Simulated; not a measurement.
# Into the barrier: ZrB₂/AlN/HfN

The density of states of ZrB₂/AlN/HfN, layer by layer along the current (PBE). Dotted lines bound the barrier, the dashed one is the Fermi level; the scale's end colour stands for higher values too. The parts are ZrB2 AlB2 (0001), AlN wurtzite (0001) and HfN rock salt (111). To fit on one net, parts of the stack are strained in the plane by up to 2.3 %. Spin–orbit coupling is left out. The stack stands between vacuum, so its outermost layers are free surfaces. The barrier is polar; its N face lies on the left electrode.

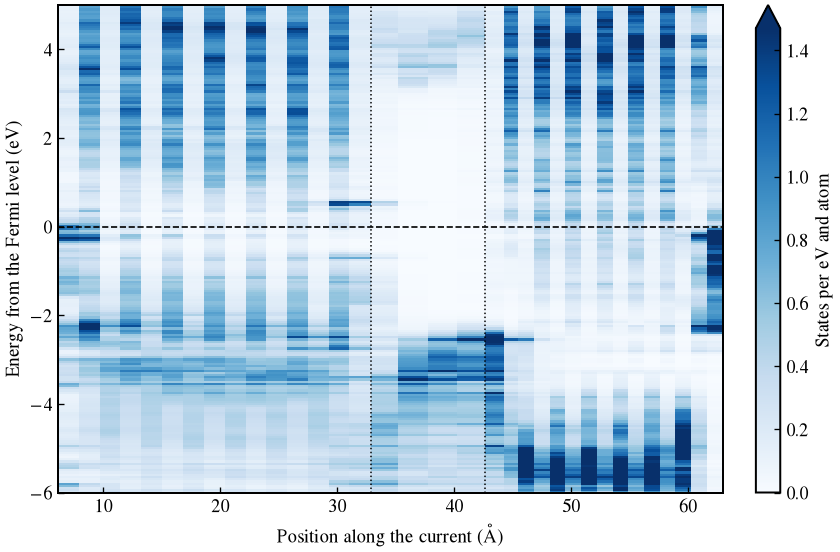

Within 0.15 eV of the Fermi level the layers inside the left electrode have 0.16 to 0.64 (Zr) and 0.030 to 0.085 (B) states per eV and atom and those inside the right one 0.14 to 0.41 (Hf) and 0.072 to 0.13 (N); the barrier's first layer has 0.032 (Al/N), its last one 0.0059 (Al/N), and those between them 0.0010 to 0.0026.

Values given without a source come from calculations.

The run (SCF, transmission and DOS, PBE, Hf7Zr7Al4B16N12, 46 atoms, k-mesh 12×12×1, cutoff 420 eV) took 5.8 min on 4 threads of Arm Neoverse V1, shared host.
